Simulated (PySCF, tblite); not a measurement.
**C₅H₅BrOP₂: geometry, infrared bands and NMR shifts**

What infrared bands and NMR shifts should C₅H₅BrOP₂ (`COc1pccc(Br)p1`) show?

Programs: tblite 0.8.0 and PySCF 2.14.0, with density-fitted response routines of our own. Each step states its level of theory. These are calculated values for one molecule in the gas phase, unless marked as measured. Atoms count from 0, in the outputs and in this text.

**1. The molecule as given**

14 atoms, charge 0, multiplicity 1; geometry from: force field or distance geometry start.

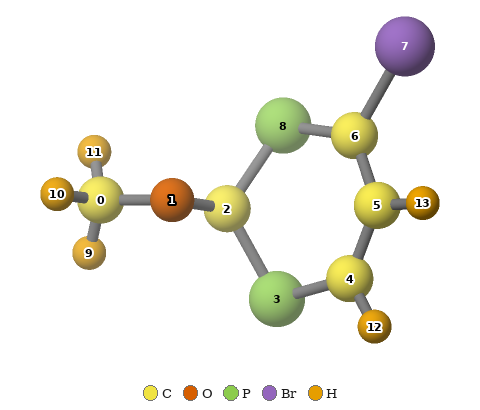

The starting geometry (carbon yellow, oxygen orange, phosphorus green, bromine purple, hydrogen amber), atoms numbered.

**2. Relaxing the molecule with GFN2-xTB**

What the job is given:

```
{"job": {"kind": "relax", "xc": "GFN2-xTB", "basis": "xTB"}, "charge": 0, "multiplicity": 1}
C     -2.728100     0.029700     0.502400
O     -1.336500     0.183400     0.680500
C     -0.683500    -0.319500    -0.425700
P      0.210500    -1.917000    -0.312800
C      1.789700    -1.209700     0.316200
C      2.250100     0.079500    -0.023900
C      1.625800     1.081500    -0.793900
Br     2.547700     2.725900    -1.061400
P      0.022400     0.863600    -1.655800
H     -3.019400    -1.022200     0.392200
H     -3.239100     0.415300     1.396100
H     -3.090400     0.612900    -0.354000
H      2.413300    -1.859800     0.919800
H      3.236800     0.336000     0.398100
```

Started as:

```console
$ OMP_NUM_THREADS=1 python probes_run.py task.json out
```

One launch serves the whole session: the jobs run in the order shown.

Output:

```text
step      E/eV     max force
  0    -714.88830    2.673
  1    -715.35629    1.989
  2    -715.95504    1.811
  3    -716.09467    1.102
  4    -716.26515    1.345
  5    -716.34478    1.031
  6    -716.47221    0.836
  7    -716.54237    0.648
  8    -716.60768    0.633
  9    -716.64804    0.721
 10    -716.68899    0.686
 11    -716.74410    0.844
 12    -716.83926    1.007
 13    -716.93973    0.834
 14    -717.01444    0.974
 15    -717.08577    0.855
 16    -717.13699    0.514
 17    -717.17535    0.509
 18    -717.20039    0.413
 19    -717.22382    0.460
 20    -717.25431    0.469
 21    -717.30776    0.763
 22    -717.38105    0.911
 23    -717.43715    0.871
 24    -717.47616    0.617
 25    -717.51121    0.689
 26    -717.54077    0.978
 27    -717.57775    0.472
 28    -717.60442    0.298
 29    -717.63180    0.374
 30    -717.64951    0.377
 31    -717.68052    0.384
 32    -717.69668    0.412
 33    -717.70593    0.278
 34    -717.71337    0.196
 35    -717.72298    0.199
 36    -717.72816    0.173
 37    -717.73223    0.112
 38    -717.73402    0.108
 39    -717.73579    0.119
 40    -717.73722    0.099
 41    -717.73828    0.066
 42    -717.73890    0.065
 43    -717.73970    0.087
 44    -717.74066    0.113
 45    -717.74160    0.091
 46    -717.74223    0.064
 47    -717.74264    0.049
 48    -717.74297    0.047
 49    -717.74326    0.052
 50    -717.74352    0.039
 51    -717.74378    0.037
 52    -717.74406    0.045
 53    -717.74440    0.047
 54    -717.74477    0.055
 55    -717.74522    0.058
 56    -717.74581    0.064
 57    -717.74655    0.089
 58    -717.74736    0.093
 59    -717.74825    0.084
 60    -717.74940    0.101
 61    -717.75118    0.127
 62    -717.75432    0.195
 63    -717.75937    0.282
 64    -717.76688    0.272
 65    -717.74839    0.988
 66    -717.78431    0.398
 67    -717.79578    0.361
 68    -717.79362    0.870
 69    -717.81819    0.286
 70    -717.82961    0.251
 71    -717.85346    0.763
 72    -717.87000    0.256
 73    -717.87956    0.299
 74    -717.89060    0.500
 75    -717.89948    0.280
 76    -717.91342    0.194
 77    -717.93340    0.268
 78    -717.94249    0.312
 79    -717.94967    0.311
 80    -717.95199    0.412
 81    -717.96135    0.183
 82    -717.96593    0.159
 83    -717.97047    0.185
 84    -717.97341    0.145
 85    -717.97611    0.129
 86    -717.97860    0.096
 87    -717.98045    0.089
 88    -717.98120    0.139
 89    -717.98201    0.066
 90    -717.98251    0.057
 91    -717.98325    0.053
 92    -717.98401    0.063
 93    -717.98517    0.131
 94    -717.98618    0.082
 95    -717.98694    0.082
 96    -717.98740    0.059
 97    -717.98771    0.048
 98    -717.98791    0.039
 99    -717.98809    0.028
100    -717.98820    0.021
101    -717.98827    0.017
102    -717.98831    0.016
103    -717.98835    0.014
104    -717.98839    0.014
105    -717.98843    0.015
106    -717.98846    0.015
107    -717.98849    0.017
108    -717.98853    0.015
109    -717.98856    0.014
110    -717.98859    0.010
111    -717.98860    0.011
112    -717.98862    0.016
113    -717.98865    0.018
114    -717.98869    0.017
115    -717.98873    0.012
116    -717.98875    0.010
```

Step by step: (not every step is listed)

| step | energy from step 0 (eV) | largest force (eV/Å) |
| --- | --- | --- |
| 0 | 0.0000 | 2.6730 |
| 1 | -0.4680 | 1.9886 |
| 2 | -1.0667 | 1.8113 |
| 3 | -1.2064 | 1.1020 |
| 4 | -1.3768 | 1.3452 |
| 5 | -1.4565 | 1.0310 |
| 6 | -1.5839 | 0.8361 |
| 7 | -1.6541 | 0.6481 |
| 8 | -1.7194 | 0.6326 |
| 18 | -2.3121 | 0.4134 |
| 28 | -2.7161 | 0.2983 |
| 38 | -2.8457 | 0.1085 |
| 48 | -2.8547 | 0.0475 |
| 58 | -2.8591 | 0.0930 |
| 68 | -2.9053 | 0.8703 |
| 78 | -3.0542 | 0.3116 |
| 88 | -3.0929 | 0.1387 |
| 98 | -3.0996 | 0.0391 |
| 108 | -3.1002 | 0.0153 |
| 111 | -3.1003 | 0.0114 |
| 112 | -3.1003 | 0.0158 |
| 113 | -3.1004 | 0.0180 |
| 114 | -3.1004 | 0.0171 |
| 115 | -3.1004 | 0.0117 |
| 116 | -3.1005 | 0.0100 |

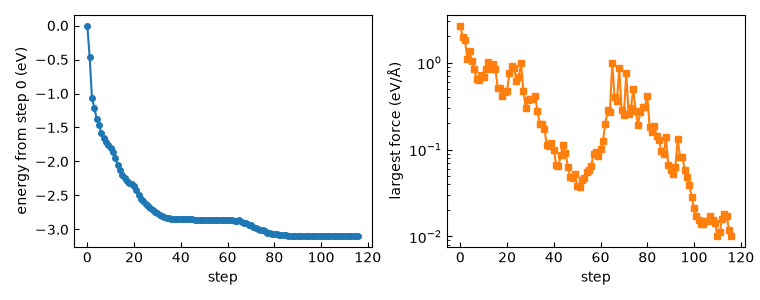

Energy and force, step by step.

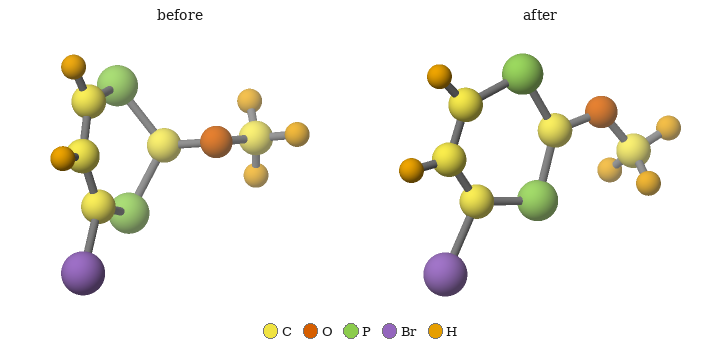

The geometry before (left) and after (right).

Distances of close pairs at the start and the end, largest changes first:

| bond | before (Å) | after (Å) | change (Å) |
| --- | --- | --- | --- |
| P3–C4 | 1.841 | 1.729 | -0.112 |
| C2–P8 | 1.847 | 1.748 | -0.099 |
| C6–P8 | 1.833 | 1.743 | -0.090 |
| C2–P3 | 1.834 | 1.758 | -0.076 |
| C5–C6 | 1.409 | 1.377 | -0.032 |
| C4–C5 | 1.411 | 1.382 | -0.028 |
| O1–C2 | 1.379 | 1.356 | -0.023 |
| C5–H13 | 1.103 | 1.083 | -0.020 |

The final coordinates are the input of the step that follows.

**3. Harmonic vibrations with GFN2-xTB**

What the job is given:

```
{"job": {"kind": "ir", "xc": "GFN2-xTB", "basis": "xTB"}, "charge": 0, "multiplicity": 1}
C     -2.864385     0.159841     0.220775
O     -1.849593    -0.666125     0.728094
C     -0.571119    -0.394649     0.366488
P      0.491491    -1.564264     1.137395
C      2.050433    -1.069175     0.576307
C      2.388065    -0.026702    -0.266098
C      1.491425     0.850477    -0.834897
Br     2.206974     2.217630    -1.977670
P     -0.243598     0.949748    -0.701909
H     -2.894839     0.116723    -0.874482
H     -3.799830    -0.212726     0.633556
H     -2.710950     1.201578     0.526853
H      2.868822    -1.675022     0.944216
H      3.436426     0.112193    -0.500796
```

Output:

```text
mode    cm-1     km/mol
  1      83.4      0.05
  2      96.3      5.30
  3     133.6      0.60
  4     141.0      1.63
  5     221.5      3.85
  6     230.7      0.18
  7     243.7      0.09
  8     290.6      1.38
  9     313.3      0.64
 10     434.4      4.83
 11     437.1      3.63
 12     465.5      0.13
 13     473.8      1.30
 14     598.6      0.42
 15     703.8     15.06
 16     772.1     15.30
 17     830.1      4.28
 18     848.9     32.93
 19     891.2      0.44
 20     993.6     63.45
 21    1027.1      5.06
 22    1114.0      2.28
 23    1147.4     87.16
 24    1174.4     90.49
 25    1198.4    142.36
 26    1292.2      3.67
 27    1396.7      6.38
 28    1399.9      8.33
 29    1449.9     11.47
 30    1450.8     34.00
 31    1458.6     20.11
 32    2910.5     18.64
 33    2928.2     14.77
 34    3034.1      9.55
 35    3040.7     16.26
 36    3052.7      5.04
```

Which atoms move in the most intense modes:

| cm⁻¹ | km/mol | atoms |
| --- | --- | --- |
| 849 | 32.9 | C6 53 %, C4 27 % |
| 994 | 63.5 | C2 49 %, C0 23 %, O1 14 % |
| 1147 | 87.2 | O1 28 %, C0 23 %, C2 18 %, H10 17 % |
| 1174 | 90.5 | H12 41 %, O1 15 %, C2 13 % |
| 1198 | 142.4 | H12 26 %, C2 22 %, O1 20 % |
| 1451 | 34.0 | C5 57 %, C6 17 % |
| 1459 | 20.1 | H11 42 %, H9 40 % |
| 2910 | 18.6 | H11 47 %, H9 44 % |

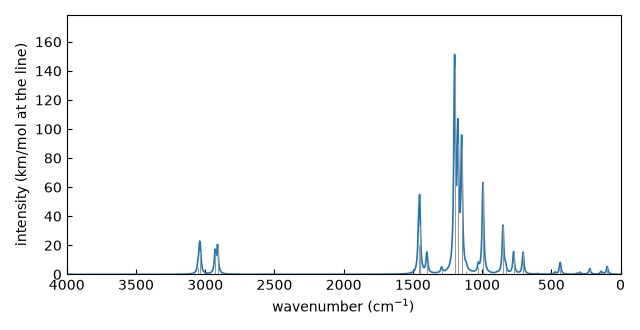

The infrared spectrum from these modes, unscaled. Lines are broadened to a width of 14 cm⁻¹ (Lorentzian).

**4. Nuclear shieldings: PBE0/pcSseg-1**

Settings changed since step 3:

```diff
@@ -1,2 +1,2 @@
-{"job": {"kind": "ir", "xc": "GFN2-xTB", "basis": "xTB"}, "charge": 0, "multiplicity": 1}
+{"job": {"kind": "nmr", "xc": "PBE0", "basis": "pcSseg-1"}, "charge": 0, "multiplicity": 1}
 C     -2.864385     0.159841     0.220775
```

Method: GIAO PBE0/pcSseg-1 NMR shielding, non-relativistic, gas phase.

Output:

```text
coarse grid: 63600 points
cycle   1  E = -3524.3241359164  dE =  2.761e-01  |g| = 8.387e-01  |ddm| = 4.139e+00
cycle   2  E = -3524.2425847664  dE =  8.155e-02  |g| = 8.771e-01  |ddm| = 9.670e-01
cycle   3  E = -3524.3549294166  dE = -1.123e-01  |g| = 3.455e-01  |ddm| = 8.984e-01
cycle   4  E = -3524.3789560194  dE = -2.403e-02  |g| = 8.612e-02  |ddm| = 3.596e-01
cycle   5  E = -3524.3802046570  dE = -1.249e-03  |g| = 4.537e-02  |ddm| = 1.336e-01
cycle   6  E = -3524.3808001562  dE = -5.955e-04  |g| = 9.619e-03  |ddm| = 5.448e-02
cycle   7  E = -3524.3808215965  dE = -2.144e-05  |g| = 4.154e-03  |ddm| = 1.565e-02
cycle   8  E = -3524.3808263208  dE = -4.724e-06  |g| = 1.143e-03  |ddm| = 5.435e-03
final grid: 131040 points
cycle   9  E = -3524.3808385894  dE =  8.257e-07  |g| = 2.137e-03  |ddm| = 3.765e-03
cycle  10  E = -3524.3808349364  dE =  3.653e-06  |g| = 4.209e-03  |ddm| = 6.372e-03
cycle  11  E = -3524.3808397844  dE = -4.848e-06  |g| = 3.323e-04  |ddm| = 4.315e-03
cycle  12  E = -3524.3808398127  dE = -2.821e-08  |g| = 6.866e-05  |ddm| = 4.421e-04
cycle  13  E = -3524.3808398139  dE = -1.281e-09  |g| = 1.442e-05  |ddm| = 8.008e-05
cycle  14  E = -3524.3808398140  dE = -6.094e-11  |g| = 5.863e-06  |ddm| = 2.537e-05
converged SCF energy = -3524.3808398140

GIAO shielding tensors (ppm)
atom      isotropic    diamagn.    paramagn.     s11        s22        s33       span
  0 C      126.630     246.402    -119.772     98.182    111.355    170.354     72.172
  1 O      143.131     396.491    -253.359    -26.578    160.824    295.147    321.726
  2 C      -57.359     264.517    -321.877   -245.673    -26.775    100.371    346.044
  3 P      118.943     967.627    -848.684   -127.366    -21.180    505.373    632.739
  4 C       19.733     264.444    -244.711   -143.728     32.812    170.115    313.843
  5 C       47.529     250.026    -202.496    -55.719     39.042    159.266    214.985
  6 C        7.854     259.649    -251.795   -121.307     35.130    109.738    231.045
  7 Br    1800.451    3121.339   -1320.887   1284.394   1347.418   2769.543   1485.150
  8 P      147.628     968.311    -820.684    -73.234     60.675    455.441    528.675
  9 H       27.748      29.000      -1.252     23.907     26.398     32.940      9.033
 10 H       26.994      27.143      -0.149     22.624     26.069     32.289      9.665
 11 H       27.742      29.034      -1.293     23.866     26.473     32.886      9.020
 12 H       22.495      29.387      -6.892     20.168     20.423     26.893      6.726
 13 H       23.369      29.497      -6.129     17.266     22.803     30.036     12.770
```

It took 48 s on 1 thread of Arm Neoverse V2, shared host; peak memory 1.1 GiB.

The references, computed at this level on geometries of the same kind, shield at (ppm): ¹H TMS 31.72, ¹³C TMS 186.9, ¹⁷O H2O 336.1, ³¹P H3PO4 318.4, ⁷⁹Br HBr 2622. Their shielding less the atom's gives the shift. The references are single molecules in the gas phase, so shifts against H2O, NH3, PH3, H3PO4 or CFCl3 are not on the usual liquid scales and can be off by tens of ppm. Atoms listed in one row are averaged.

| atoms | environment | σ (ppm) | δ (ppm) | δ scaled to CDCl3 |
| --- | --- | --- | --- | --- |
| C2 | aromatic carbon bearing oxygen | -57.4 | 244.3 | 236.5 |
| C6 | aromatic carbon bearing bromine | 7.9 | 179.1 | 158.0 |
| C4 | aromatic CH | 19.7 | 167.2 | 161.3 |
| C5 | aromatic CH | 47.5 | 139.4 | 134.1 |
| C0 | methyl carbon bonded to O | 126.6 | 60.3 | 56.9 |
| H12 | hydrogen on an aromatic CH | 22.49 | 9.22 | 8.80 |
| H13 | hydrogen on an aromatic CH | 23.37 | 8.35 | 7.98 |
| H9, H10, H11 | hydrogen on a methyl carbon bonded to O | 27.49 | 4.22 | 4.09 |
| O1 | ether oxygen | 143.1 | 192.9 | – |
| P3 | phosphorus bonded to 2 C, in a 6-membered ring | 118.9 | 199.4 | – |
| P8 | phosphorus bonded to 2 C, in a 6-membered ring | 147.6 | 170.7 | – |
| Br7 | bromine bonded to C | 1800 | 822 | – |

The scaled column applies a straight-line fit of computed shieldings to shifts measured in CDCl3, with any fitted terms for Cl, Br or S neighbours (root-mean-square error 0.16 ppm for H, 1.9 ppm for C).

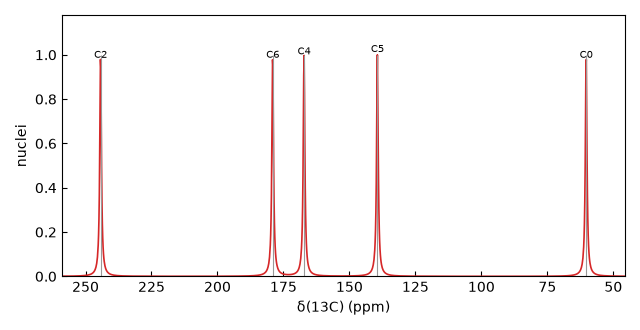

¹³C lines at the computed shifts, without couplings. Lines are broadened to a width of 0.74 ppm (Lorentzian).

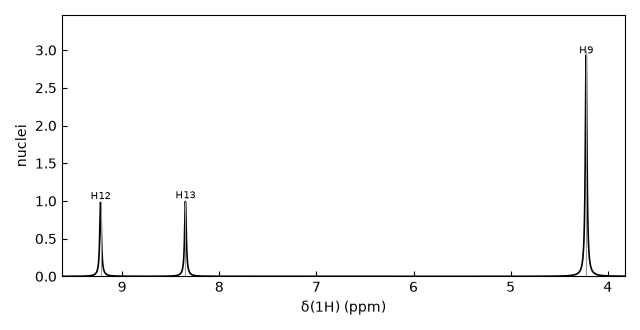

¹H lines at the computed shifts, without couplings. Lines are broadened to a width of 0.02 ppm (Lorentzian).

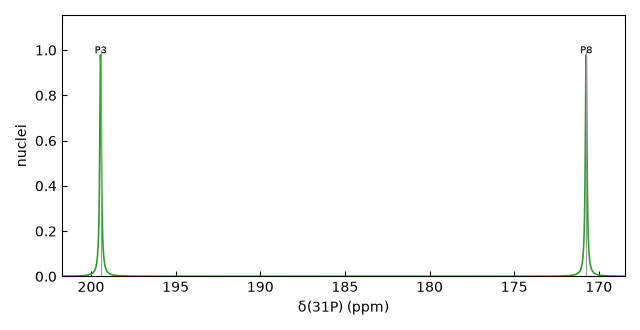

³¹P lines at the computed shifts, without couplings. Lines are broadened to a width of 0.11 ppm (Lorentzian).

Charges from the same density, by scheme (e):

| atoms | Mulliken | IAO | Hirshfeld | ESP fit |
| --- | --- | --- | --- | --- |
| C0 | -0.07 | -0.22 | -0.04 | -0.22 |
| O1 | -0.44 | -0.29 | -0.10 | -0.26 |
| C2 | -0.28 | -0.23 | -0.03 | 0.48 |
| P3 | 0.48 | 0.38 | 0.08 | -0.26 |
| C4 | -0.40 | -0.37 | -0.10 | 0.09 |
| C5 | 0.06 | -0.15 | -0.06 | -0.38 |
| C6 | -0.48 | -0.26 | -0.05 | 0.10 |
| Br7 | -0.06 | 0.02 | -0.01 | -0.03 |
| P8 | 0.51 | 0.31 | 0.06 | -0.25 |

Mulliken charges:

C0 -0.07; O1 -0.44; C2 -0.28; P3 0.48; C4 -0.40; C5 0.06; C6 -0.48; Br7 -0.06; P8 0.51; H9 0.13; H10 0.14; H11 0.13; H12 0.15; H13 0.12

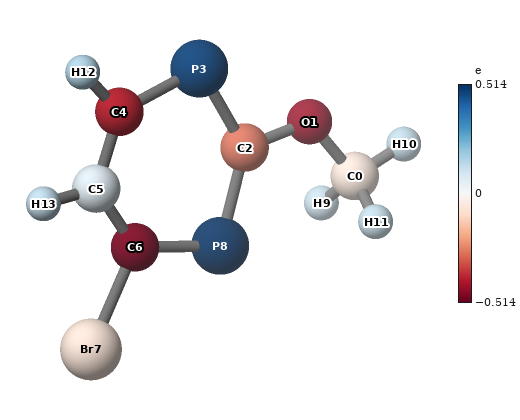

Mulliken charges, as colours on the atoms.

Mayer bond orders: C0–O1 0.89, O1–C2 1.00, C2–P3 1.18, P3–C4 1.34, C4–C5 1.43, C5–C6 1.38, C6–Br7 1.05, C6–P8 1.22, P8–C2 1.23.

Ring of atoms C2, P3, C4, C5, C6, P8: NICS(0) -7.6, NICS(1) -9.5, NICS(1)zz -21.7 ppm (means of both faces).

**5. Summary of results**

| quantity | value |
| --- | --- |
| strongest single infrared mode (GFN2-xTB) | 1198 cm⁻¹, 142 km/mol |
| zero-point energy (GFN2-xTB) | 54.7 kcal/mol |
| ¹³C shifts against TMS (PBE0/pcSseg-1) | 244.3, 179.1, 167.2, 139.4, 60.3 ppm |
| ¹H shifts against TMS (PBE0/pcSseg-1, means over atoms taken as alike) | 9.22, 8.35, 4.22 ppm |
| ¹⁷O shifts against H2O (PBE0/pcSseg-1) | 192.9 ppm |
| ³¹P shifts against H3PO4 (PBE0/pcSseg-1) | 199.4, 170.7 ppm |
| ⁷⁹Br shifts against HBr (PBE0/pcSseg-1) | 822 ppm |

In words: The optimisation took 116 steps and gained 3.100 eV; among the close pairs (by a distance rule), P3–C4 changed most, from 1.841 to 1.729 Å. No mode is imaginary among the 36: a minimum at this level. The strongest single mode, at 1198 cm⁻¹, has its largest shares on H12, C2 and O1 (the list is cut at 3 atoms). Unscaled tight-binding wavenumbers are off by several per cent, some by more. Its intensities can rank the bands wrongly. C6 stands next to heavy halogen, whose spin-orbit shielding this run leaves out, so the computed shift lies too far downfield, most of all for carbon beside Br or I. At PBE0/pcSseg-1: Shielding is most anisotropic at Br7 (span 1485 ppm, paramagnetic term -1321 ppm). NICS(1)zz of -22 ppm above the planar ring from C2 marks a diatropic (aromatic) ring current. Spin-orbit coupling is left out, which matters for shieldings and couplings at and beside the heavy atoms.
